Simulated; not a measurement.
**Geometry relaxation, with input and output: ZrH (part 1 of 2)**

The run: geometry relaxation of ZrH (P6₃/mmc, 4 atoms in the cell). Method and program: DFT r2SCAN, scalar-relativistic, plane waves, PAW, no spin polarisation.

The structure was made by swapping elements on the sites of another compound; it need not be a known phase. It belongs to a series of runs on one base structure; here: hexagonal BN type (P6_3/mmc, No. 194). Figures and captions count atoms from 1; the log counts them from 0 in places.

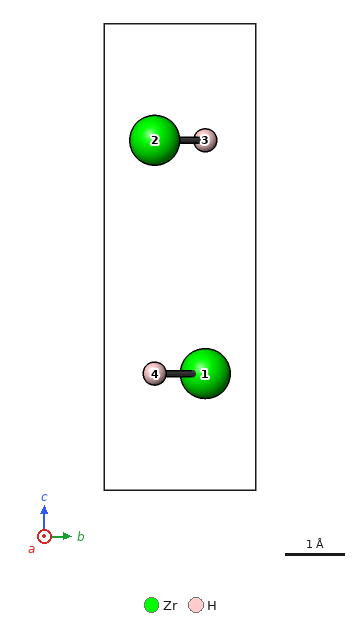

**Figure 1.** The structure as given in the input (ball-and-stick view of the cell of the calculation, along the a axis; atoms are numbered from 1 in the order of the input). An atom can appear more than once, as a periodic image. Near neighbours in the periodic cell (some may lie outside the picture): Zr has 3 H at 1.74 Å and 6 Zr at 3.01 Å; H has 3 Zr at 1.74 Å.

## Input
```yaml
crystal:
  lattice:
    - [3.0074954893, 0.0, 0.0]
    - [-1.5037477447, 2.6045674955, 0.0]
    - [0.0, 0.0, 8.0006371102]
  atoms:
    - { symbol: Zr, position: [0.3333333333, 0.6666666667, 0.25] }
    - { symbol: Zr, position: [0.6666666667, 0.3333333333, 0.75] }
    - { symbol: H, position: [0.3333333333, 0.6666666667, 0.75] }
    - { symbol: H, position: [0.6666666667, 0.3333333333, 0.25] }
basis:
  ecutwfc: 500
kpoints:
  mp_grid: { grid: [6, 6, 2] }
hamiltonian:
  xc: r2scan
scf:
  occupations: { method: gaussian, width: 0.1 }
  lower_state_search: "off"
output:
  forces: true
  stress: true
  eigenvalues: true
relax:
  adjacent_minimum: "off"
  f_tol: 0.04
  max_steps: 70
  cell: { stress_tol: 0.4 }
```

Run on 1 thread of Arm Neoverse V1, 24 GiB of memory available, shared host.

Launched with:
```bash
dft run input.yaml --threads 1 --pin off --max-ram 3072MiB --backend cpu --events-out ev --progress --plain --runs-dir out
```

## The program's output
```
Engine: dft, aarch64-unknown-linux-gnu
Pseudopotentials: kind: paw
Pseudopotential: Zr, paw, valence charge 12, recommended cutoff 500 eV (meta_gga), Zr.paw
Pseudopotential: H, paw, valence charge 1, recommended cutoff 500 eV (meta_gga), H.paw
Functional definition: r2SCAN
  parameter k0 = 0.174
  parameter k1 = 0.065
  parameter a1 = 4.9479
  exchange = r2scan_x(k0 = k0, k1 = k1, a1 = a1)
  correlation = r2scan_c
Crystal: 4 atoms, lattice volume = 62.671 Å³
Basis set: ecut = 500 eV, 1613 PW (Γ), exchange–correlation on 96×96×240 points (64 copies of the dense FFT grid, shifted against one another)
Bands: 17, of which v1, the nominal top of the filled ones, is band 13 counted from 1 (12 counted from 0)
Symmetry: 24 space group operations
Space group: P63/mmc (ITA 194), of the structure as read, at distance tolerance 4.0e-5 Å
k-points: 14 of 72
Non-local potential: Zr, projectors of the file, l = 0: 3, l = 1: 2, l = 2: 2, l = 3: 2
Non-local potential: H, projectors of the file, l = 0: 2, l = 1: 1
PAW form: soft (Blöchl's): semilocal exchange-correlation on the pseudo side does not see the compensation charge
PAW frozen core: Zr, regenerated for the run's functional (the file was generated under x = pbe(κ = 0.804, μ = 0.2195149727645171), c = pbe(β = 0.06672455060314922))
PAW one-centre angular grid: Zr, 590 points (default); XC on 160 Gauss nodes
PAW one-centre angular grid: H, 302 points (default); XC on 160 Gauss nodes
Initial density: superposition of atomic densities (neutral atoms: chi_scale 0, normalization atom), corrected by the library's trained network
Initial wavefunctions: pseudopotential atomic-orbital guess
Functional: x = r2scan, c = r2scan; τ floored in thin density (d = 2e-4 eV/Å³)
SCF iter   1: F=-8418.979869 eV  HF=-8418.937489 eV  |F-HF|=4.24e-2  |Δ(HF+E_count)|=         —  Δρ=1.18e-2  dr2=1.06e-1  dr2_τ=6.76e-2  ethr=1.77e-3  ⟨swp⟩=4.9  Hψ=1214  notcnv=0
preconditioner: auto → none  [metal: Δε(μ)=0.016 eV  Ē_g=4.951 eV  σ=0.100 eV  W_gap=0.09  n_scr=6 (ndim 8)  ℏωp=14.8 eV  f_vac=0.000  D(μ)=6.10/eV (n_scr^D=70)  sad-step TF]
SCF iter   2: F=-8418.996505 eV  HF=-8419.014590 eV  |F-HF|=1.81e-2  |Δ(HF+E_count)|=   7.71e-2  Δρ=7.69e-3  dr2=6.69e-2  dr2_τ=6.77e-4  ethr=4.06e-4  ⟨swp⟩=2.8  Hψ=616  notcnv=0  defer=4
SCF iter   3: F=-8419.012846 eV  HF=-8419.014753 eV  |F-HF|=1.91e-3  |Δ(HF+E_count)|=   1.63e-4  Δρ=2.75e-3  dr2=7.15e-3  dr2_τ=7.08e-4  ethr=2.57e-4  ⟨swp⟩=2.1  Hψ=464  notcnv=0  defer=4
SCF iter   4: F=-8419.015304 eV  HF=-8419.014789 eV  |F-HF|=5.15e-4  |Δ(HF+E_count)|=   3.62e-5  Δρ=1.17e-3  dr2=5.76e-4  dr2_τ=4.35e-5  ethr=2.75e-5  ⟨swp⟩=2.3  Hψ=362  notcnv=0  defer=4
SCF iter   5: F=-8419.015515 eV  HF=-8419.015448 eV  |F-HF|=6.69e-5  |Δ(HF+E_count)|=   6.59e-4  Δρ=4.17e-4  dr2=8.08e-5  dr2_τ=6.32e-6  ethr=2.21e-6  ⟨swp⟩=2.9  Hψ=452  notcnv=0  defer=4
SCF iter   6: F=-8419.015548 eV  HF=-8419.015544 eV  |F-HF|=3.35e-6  |Δ(HF+E_count)|=   9.62e-5  Δρ=1.63e-4  dr2=2.20e-5  dr2_τ=3.73e-7  ethr=3.11e-7  ⟨swp⟩=2.4  Hψ=354  notcnv=0  defer=4
SCF iter   7: F=-8419.015556 eV  HF=-8419.015555 eV  |F-HF|=6.50e-7  |Δ(HF+E_count)|=   1.11e-5  Δρ=4.43e-5  dr2=1.36e-6  dr2_τ=2.68e-8  ethr=8.45e-8  ⟨swp⟩=2.1  Hψ=309  notcnv=0  defer=4
SCF iter   8: F=-8419.015557 eV  HF=-8419.015557 eV  |F-HF|=8.03e-9  |Δ(HF+E_count)|=   1.31e-6  Δρ=5.99e-6  dr2=1.50e-8  dr2_τ=1.17e-9  ethr=3.85e-10  ⟨swp⟩=4.6  Hψ=1126  notcnv=0
SCF 1 converged in 8 iterations: F = -8419.015557 eV  dr2 = 1.50e-8
  greatest PAW one-centre occupation: 0.989 electrons in one spin orbital (limit 2), on the Zr atom at site 1 (counted from 0), in its partial waves of l = 0
relax step   1: F+E_penalty+E_count = -8419.01555656 eV  Δ(F+E_penalty+E_count) = +0.000e0 eV  max|allowed force component| = 1.180e-16 eV/Å  Δτ_max = 0.0000 Å  P = +18.393 GPa  Ω = 62.671 Å³  (8 SCF iters, dr2 threshold 1.00e-7 eV, accepted)
Crystal: 4 atoms, lattice volume = 66.642 Å³
Basis set: ecut = 500 eV, 1661 PW (Γ), exchange–correlation on 96×96×240 points (64 copies of the dense FFT grid, shifted against one another)
Initial density: handed on by an earlier stage of this run
Initial wavefunctions: those handed on with the density
iter 1 solved again at ethr=5.38e-4 eV; its pass at ethr=3.10e-3 eV (dr2=1.40e-1 eV) is discarded
SCF iter   1: F=-8420.217113 eV  HF=-8420.049880 eV  |F-HF|=1.67e-1  |Δ(HF+E_count)|=         —  Δρ=1.16e-2  dr2=1.40e-1  dr2_τ=1.99e-1  ethr=5.38e-4  ⟨swp⟩=1.0  Hψ=1807  notcnv=0
preconditioner: auto → Kerker (q_TF=auto, 2.332 Å⁻¹)  [metal: Δε(μ)=0.062 eV  Ē_g=4.558 eV  σ=0.100 eV  W_gap=0.33  n_scr=10 (ndim 8)  ℏωp=14.4 eV  f_vac=0.000  D(μ)=7.57/eV (n_scr^D=94)]
SCF iter   2: F=-8420.291377 eV  HF=-8420.308867 eV  |F-HF|=1.75e-2  |Δ(HF+E_count)|=   2.59e-1  Δρ=7.46e-3  dr2=3.72e-2  dr2_τ=1.27e-3  ethr=5.37e-4  ⟨swp⟩=2.4  Hψ=496  notcnv=0
SCF iter   3: F=-8420.297335 eV  HF=-8420.299433 eV  |F-HF|=2.10e-3  |Δ(HF+E_count)|=   9.43e-3  Δρ=2.28e-3  dr2=5.67e-3  dr2_τ=2.26e-4  ethr=1.43e-4  ⟨swp⟩=1.6  Hψ=366  notcnv=0
SCF iter   4: F=-8420.298846 eV  HF=-8420.298767 eV  |F-HF|=7.92e-5  |Δ(HF+E_count)|=   6.66e-4  Δρ=8.14e-4  dr2=4.13e-4  dr2_τ=1.47e-5  ethr=2.18e-5  ⟨swp⟩=2.3  Hψ=392  notcnv=0
SCF iter   5: F=-8420.298942 eV  HF=-8420.298930 eV  |F-HF|=1.18e-5  |Δ(HF+E_count)|=   1.63e-4  Δρ=1.56e-4  dr2=1.15e-5  dr2_τ=1.12e-6  ethr=1.59e-6  ⟨swp⟩=2.9  Hψ=478  notcnv=0
SCF iter   6: F=-8420.298948 eV  HF=-8420.298946 eV  |F-HF|=1.96e-6  |Δ(HF+E_count)|=   1.59e-5  Δρ=5.66e-5  dr2=1.65e-6  dr2_τ=3.90e-8  ethr=4.42e-8  ⟨swp⟩=2.0  Hψ=305  notcnv=0
SCF iter   7: F=-8420.298949 eV  HF=-8420.298949 eV  |F-HF|=6.88e-8  |Δ(HF+E_count)|=   2.89e-6  Δρ=1.22e-5  dr2=7.72e-8  dr2_τ=3.36e-9  ethr=1.54e-9  ⟨swp⟩=7.1  Hψ=1217  notcnv=0
SCF 2 converged in 7 iterations: F = -8420.298949 eV  dr2 = 7.72e-8
[... from here on the iterations of each SCF are left out, up to the last one ...]
relax step   2: F+E_penalty+E_count = -8420.29894857 eV  Δ(F+E_penalty+E_count) = -1.283e0 eV  max|allowed force component| = 2.306e-17 eV/Å  Δτ_max = 0.0000 Å  P = +6.160 GPa  Ω = 66.642 Å³  energy of the carried Pulay correction = -1.932e-3 eV  (7 SCF iters, dr2 threshold 4.00e-7 eV, accepted)
Crystal: 4 atoms, lattice volume = 66.311 Å³
Basis set: ecut = 500 eV, 1653 PW (Γ), exchange–correlation on 96×96×240 points (64 copies of the dense FFT grid, shifted against one another)
preconditioner: auto → Kerker (q_TF=auto, 2.334 Å⁻¹)  [metal: Δε(μ)=0.091 eV  Ē_g=4.554 eV  σ=0.100 eV  W_gap=0.45  n_scr=10 (ndim 8)  ℏωp=14.4 eV  f_vac=0.000  D(μ)=9.60/eV (n_scr^D=148)]
SCF 3 converged in 7 iterations: F = -8420.974214 eV  dr2 = 3.92e-7
relax step   3: F+E_penalty+E_count = -8420.97421372 eV  Δ(F+E_penalty+E_count) = -6.753e-1 eV  max|allowed force component| = 1.590e-17 eV/Å  Δτ_max = 0.0000 Å  P = +1.305 GPa  Ω = 66.311 Å³  energy of the carried Pulay correction = -1.980e-3 eV  (7 SCF iters, dr2 threshold 4.00e-7 eV, accepted)
Crystal: 4 atoms, lattice volume = 64.602 Å³
Basis set: ecut = 500 eV, 1603 PW (Γ), exchange–correlation on 96×96×240 points (64 copies of the dense FFT grid, shifted against one another)
preconditioner: auto → Kerker (q_TF=auto, 2.344 Å⁻¹)  [metal: Δε(μ)=0.009 eV  Ē_g=4.631 eV  σ=0.100 eV  W_gap=0.05  n_scr=10 (ndim 8)  ℏωp=14.6 eV  f_vac=0.000  D(μ)=11.35/eV (n_scr^D=174)]
SCF 4 converged in 6 iterations: F = -8421.461129 eV  dr2 = 1.93e-7
relax step   4: F+E_penalty+E_count = -8421.46112858 eV  Δ(F+E_penalty+E_count) = -4.869e-1 eV  max|allowed force component| = 2.891e-17 eV/Å  Δτ_max = 0.0000 Å  P = -1.259 GPa  Ω = 64.602 Å³  energy of the carried Pulay correction = -1.407e-3 eV  (6 SCF iters, dr2 threshold 4.00e-7 eV, accepted)
Crystal: 4 atoms, lattice volume = 62.109 Å³
Basis set: ecut = 500 eV, 1547 PW (Γ), exchange–correlation on 96×96×240 points (64 copies of the dense FFT grid, shifted against one another)
preconditioner: auto → Kerker (q_TF=auto, 2.360 Å⁻¹)  [metal: Δε(μ)=0.014 eV  Ē_g=4.677 eV  σ=0.100 eV  W_gap=0.08  n_scr=10 (ndim 8)  ℏωp=14.9 eV  f_vac=0.000  D(μ)=11.42/eV (n_scr^D=174)]
SCF 5 converged in 6 iterations: F = -8421.856324 eV  dr2 = 4.22e-8
relax step   5: F+E_penalty+E_count = -8421.85632436 eV  Δ(F+E_penalty+E_count) = -3.952e-1 eV  max|allowed force component| = 5.204e-18 eV/Å  Δτ_max = 0.0000 Å  P = -2.121 GPa  Ω = 62.109 Å³  energy of the carried Pulay correction = -4.398e-4 eV  (6 SCF iters, dr2 threshold 4.00e-7 eV, accepted)
Crystal: 4 atoms, lattice volume = 59.254 Å³
Basis set: ecut = 500 eV, 1499 PW (Γ), exchange–correlation on 96×96×240 points (64 copies of the dense FFT grid, shifted against one another)
preconditioner: auto → Kerker (q_TF=auto, 2.378 Å⁻¹)  [metal: Δε(μ)=0.055 eV  Ē_g=4.790 eV  σ=0.100 eV  W_gap=0.30  n_scr=10 (ndim 8)  ℏωp=15.3 eV  f_vac=0.000  D(μ)=7.37/eV (n_scr^D=110)]
SCF 6 converged in 7 iterations: F = -8422.207749 eV  dr2 = 9.88e-8
relax step   6: F+E_penalty+E_count = -8422.20774929 eV  Δ(F+E_penalty+E_count) = -3.514e-1 eV  max|allowed force component| = 1.742e-17 eV/Å  Δτ_max = 0.0000 Å  P = -2.027 GPa  Ω = 59.254 Å³  energy of the carried Pulay correction = +7.530e-4 eV  (7 SCF iters, dr2 threshold 4.00e-7 eV, accepted)
Crystal: 4 atoms, lattice volume = 56.260 Å³
Basis set: ecut = 500 eV, 1377 PW (Γ), exchange–correlation on 96×96×240 points (64 copies of the dense FFT grid, shifted against one another)
preconditioner: auto → Kerker (q_TF=auto, 2.399 Å⁻¹)  [metal: Δε(μ)=0.038 eV  Ē_g=4.891 eV  σ=0.100 eV  W_gap=0.21  n_scr=10 (ndim 8)  ℏωp=15.7 eV  f_vac=0.000  D(μ)=6.22/eV (n_scr^D=98)]
SCF 7 converged in 6 iterations: F = -8422.478134 eV  dr2 = 2.95e-7
relax step   7: F+E_penalty+E_count = -8422.47813359 eV  Δ(F+E_penalty+E_count) = -2.704e-1 eV  max|allowed force component| = 1.059e-17 eV/Å  Δτ_max = 0.0000 Å  P = -0.741 GPa  Ω = 56.260 Å³  energy of the carried Pulay correction = +2.084e-3 eV  (6 SCF iters, dr2 threshold 4.00e-7 eV, accepted)
Crystal: 4 atoms, lattice volume = 54.114 Å³
Basis set: ecut = 500 eV, 1387 PW (Γ), exchange–correlation on 96×96×240 points (64 copies of the dense FFT grid, shifted against one another)
preconditioner: auto → Kerker (q_TF=auto, 2.415 Å⁻¹)  [metal: Δε(μ)=0.105 eV  Ē_g=5.031 eV  σ=0.100 eV  W_gap=0.45  n_scr=10 (ndim 8)  ℏωp=16.0 eV  f_vac=0.000  D(μ)=3.48/eV (n_scr^D=34)]
the search or the solves at the SCF's close seem to have found levels that the self-consistency loop had missed (the run counts 2). By its estimate they hold under 1e-12 electrons; where the run keeps them, the occupations were computed again with them
SCF 8 converged in 7 iterations: F = -8422.666337 eV  dr2 = 1.50e-7
relax step   8: F+E_penalty+E_count = -8422.66633705 eV  Δ(F+E_penalty+E_count) = -1.882e-1 eV  max|allowed force component| = 3.421e-18 eV/Å  Δτ_max = 0.0000 Å  P = -0.425 GPa  Ω = 54.114 Å³  energy of the carried Pulay correction = +3.036e-3 eV  (7 SCF iters, dr2 threshold 4.00e-7 eV, accepted)
Crystal: 4 atoms, lattice volume = 51.499 Å³
Basis set: ecut = 500 eV, 1327 PW (Γ), exchange–correlation on 96×96×240 points (64 copies of the dense FFT grid, shifted against one another)
preconditioner: auto → none  [metal: Δε(μ)=0.080 eV  Ē_g=5.213 eV  σ=0.100 eV  W_gap=0.43  n_scr=8 (ndim 8)  ℏωp=16.4 eV  f_vac=0.000  D(μ)=3.81/eV (n_scr^D=40)]
SCF 9 converged in 6 iterations: F = -8422.801760 eV  dr2 = 4.27e-8
relax step   9: F+E_penalty+E_count = -8422.80176041 eV  Δ(F+E_penalty+E_count) = -1.354e-1 eV  max|allowed force component| = 4.790e-17 eV/Å  Δτ_max = 0.0000 Å  P = +1.887 GPa  Ω = 51.499 Å³  energy of the carried Pulay correction = +4.284e-3 eV  (6 SCF iters, dr2 threshold 4.00e-7 eV, accepted)
Crystal: 4 atoms, lattice volume = 51.712 Å³
Basis set: ecut = 500 eV, 1325 PW (Γ), exchange–correlation on 96×96×240 points (64 copies of the dense FFT grid, shifted against one another)
preconditioner: auto → none  [metal: Δε(μ)=0.046 eV  Ē_g=5.200 eV  σ=0.100 eV  W_gap=0.25  n_scr=8 (ndim 8)  ℏωp=16.3 eV  f_vac=0.000  D(μ)=4.19/eV (n_scr^D=52)]
SCF 10 converged in 6 iterations: F = -8422.978316 eV  dr2 = 7.61e-8
relax step  10: F+E_penalty+E_count = -8422.97831590 eV  Δ(F+E_penalty+E_count) = -1.766e-1 eV  max|allowed force component| = 7.635e-17 eV/Å  Δτ_max = 0.0000 Å  P = -0.929 GPa  Ω = 51.712 Å³  energy of the carried Pulay correction = +3.945e-3 eV  (6 SCF iters, dr2 threshold 4.00e-7 eV, accepted)
Crystal: 4 atoms, lattice volume = 48.604 Å³
Basis set: ecut = 500 eV, 1239 PW (Γ), exchange–correlation on 96×96×240 points (64 copies of the dense FFT grid, shifted against one another)
preconditioner: auto → none  [metal: Δε(μ)=0.021 eV  Ē_g=5.557 eV  σ=0.100 eV  W_gap=0.12  n_scr=8 (ndim 8)  ℏωp=16.8 eV  f_vac=0.000  D(μ)=6.11/eV (n_scr^D=84)]
SCF 11 converged in 5 iterations: F = -8422.803366 eV  dr2 = 3.36e-7
relax step  11: F+E_penalty+E_count = -8422.80336621 eV  Δ(F+E_penalty+E_count) = +1.749e-1 eV  max|allowed force component| = 9.021e-17 eV/Å  Δτ_max = 0.0000 Å  P = +8.738 GPa  Ω = 48.604 Å³  energy of the carried Pulay correction = +5.539e-3 eV  (5 SCF iters, dr2 threshold 4.00e-7 eV, rejected (line search))
Crystal: 4 atoms, lattice volume = 52.538 Å³
Basis set: ecut = 500 eV, 1373 PW (Γ), exchange–correlation on 96×96×240 points (64 copies of the dense FFT grid, shifted against one another)
preconditioner: auto → Kerker (q_TF=auto, 2.426 Å⁻¹)  [metal: Δε(μ)=0.048 eV  Ē_g=5.186 eV  σ=0.100 eV  W_gap=0.25  n_scr=20 (ndim 8)  ℏωp=16.2 eV  f_vac=0.000  D(μ)=3.57/eV (n_scr^D=40)]
the search or the solves at the SCF's close seem to have found levels that the self-consistency loop had missed (the run counts 1). By its estimate they hold under 1e-12 electrons; where the run keeps them, the occupations were computed again with them
SCF 12 converged in 9 iterations: F = -8422.980417 eV  dr2 = 2.77e-10
relax step  12: F+E_penalty+E_count = -8422.98041694 eV  Δ(F+E_penalty+E_count) = -2.101e-3 eV  max|allowed force component| = 6.480e-17 eV/Å  Δτ_max = 0.0000 Å  P = -2.361 GPa  Ω = 52.538 Å³  energy of the carried Pulay correction = +3.422e-3 eV  (9 SCF iters, accepted)
Crystal: 4 atoms, lattice volume = 50.958 Å³
Basis set: ecut = 500 eV, 1313 PW (Γ), exchange–correlation on 96×96×240 points (64 copies of the dense FFT grid, shifted against one another)
preconditioner: auto → none  [metal: Δε(μ)=0.066 eV  Ē_g=5.382 eV  σ=0.100 eV  W_gap=0.34  n_scr=8 (ndim 8)  ℏωp=16.4 eV  f_vac=0.000  D(μ)=3.34/eV (n_scr^D=34)]
SCF 13 converged in 5 iterations: F = -8422.990982 eV  dr2 = 3.08e-8
relax step  13: F+E_penalty+E_count = -8422.99098206 eV  Δ(F+E_penalty+E_count) = -1.057e-2 eV  max|allowed force component| = 4.402e-17 eV/Å  Δτ_max = 0.0000 Å  P = +0.967 GPa  Ω = 50.958 Å³  energy of the carried Pulay correction = +4.313e-3 eV  (5 SCF iters, dr2 threshold 4.00e-7 eV, accepted)
Crystal: 4 atoms, lattice volume = 51.396 Å³
preconditioner: auto → none  [metal: Δε(μ)=0.075 eV  Ē_g=5.328 eV  σ=0.100 eV  W_gap=0.38  n_scr=8 (ndim 8)  ℏωp=16.4 eV  f_vac=0.000  D(μ)=3.27/eV (n_scr^D=22)]
SCF 14 converged in 4 iterations: F = -8422.992254 eV  dr2 = 9.86e-8
relax step  14: F+E_penalty+E_count = -8422.99225404 eV  Δ(F+E_penalty+E_count) = -1.272e-3 eV  max|allowed force component| = 8.786e-17 eV/Å  Δτ_max = 0.0000 Å  P = -0.068 GPa  Ω = 51.396 Å³  energy of the carried Pulay correction = +4.073e-3 eV  (4 SCF iters, dr2 threshold 4.00e-7 eV, accepted)
Basis set: ecut = 500 eV, 1313 PW (Γ), exchange–correlation on 108×108×144 points (64 copies of the dense FFT grid, shifted against one another)
Initial wavefunctions: pseudopotential atomic-orbital guess (no wavefunctions were taken with the density)
iter 1 solved again at ethr=3.38e-7 eV; its pass at ethr=3.10e-3 eV (dr2=8.79e-5 eV) is discarded
SCF iter   1: F=-8423.003628 eV  HF=-8423.003030 eV  |F-HF|=5.98e-4  |Δ(HF+E_count)|=         —  Δρ=1.23e-3  dr2=8.28e-5  dr2_τ=4.71e-4  ethr=3.38e-7  ⟨swp⟩=3.0  Hψ=1859  notcnv=0
preconditioner: auto → none  [metal: Δε(μ)=0.074 eV  Ē_g=5.334 eV  σ=0.100 eV  W_gap=0.38  n_scr=8 (ndim 8)  ℏωp=16.4 eV  f_vac=0.000  D(μ)=3.28/eV (n_scr^D=22)]
SCF iter   2: F=-8423.003643 eV  HF=-8423.003483 eV  |F-HF|=1.60e-4  |Δ(HF+E_count)|=   4.53e-4  Δρ=6.18e-4  dr2=1.97e-5  dr2_τ=3.38e-5  ethr=3.19e-7  ⟨swp⟩=3.0  Hψ=499  notcnv=0
SCF iter   3: F=-8423.003647 eV  HF=-8423.003647 eV  |F-HF|=4.99e-7  |Δ(HF+E_count)|=   1.64e-4  Δρ=3.41e-5  dr2=1.03e-7  dr2_τ=1.09e-7  ethr=7.58e-8  ⟨swp⟩=2.0  Hψ=421  notcnv=0
SCF iter   4: F=-8423.003647 eV  HF=-8423.003647 eV  |F-HF|=1.36e-8  |Δ(HF+E_count)|=   6.82e-7  Δρ=6.04e-6  dr2=6.66e-9  dr2_τ=3.27e-9  ethr=3.97e-10  ⟨swp⟩=2.0  Hψ=420  notcnv=0
SCF iter   5: F=-8423.003647 eV  HF=-8423.003647 eV  |F-HF|=1.91e-9  |Δ(HF+E_count)|=   1.45e-8  Δρ=1.82e-6  dr2=3.18e-10  dr2_τ=1.93e-10  ethr=9.85e-12  ⟨swp⟩=4.1  Hψ=866  notcnv=0
SCF 15 converged in 5 iterations: F = -8423.003647 eV  dr2 = 3.18e-10
relax step  15: F+E_penalty+E_count = -8423.00364742 eV  Δ(F+E_penalty+E_count) = -1.139e-2 eV  max|allowed force component| = 9.946e-17 eV/Å  Δτ_max = 0.0000 Å  P = +0.021 GPa  Ω = 51.396 Å³  stress off target by 3.24e-2 GPa  SCF on the basis re-selected at this cell (its energy is not comparable with the rows above)  (5 SCF iters)
```

Timing: the r2SCAN cell relaxation behind this (4 atoms in its input) took 55 s (wall time) on one thread of Arm Neoverse V1. The machine was shared with other jobs. The program was a development build.
